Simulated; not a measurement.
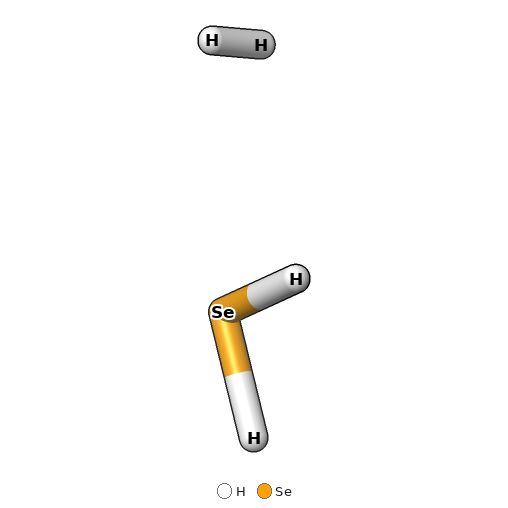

Geometry: a pair of rigid molecules at a changed separation. Level of theory: RKS PBE0-D4/def2-TZVPPD.

What does the calculation give?

The species is H₄Se (`[H][H].[SeH2]`).
- HOMO energy (Kohn–Sham orbital): −7.13 eV
- LUMO energy (Kohn–Sham orbital): −0.11 eV
- HOMO–LUMO gap: 7.02 eV

Time and hardware: the PBE0-D4/def2-TZVPPD run behind this (5 atoms in its input) took 0.95 s on 2 threads (processor not recorded). The program was a development build.
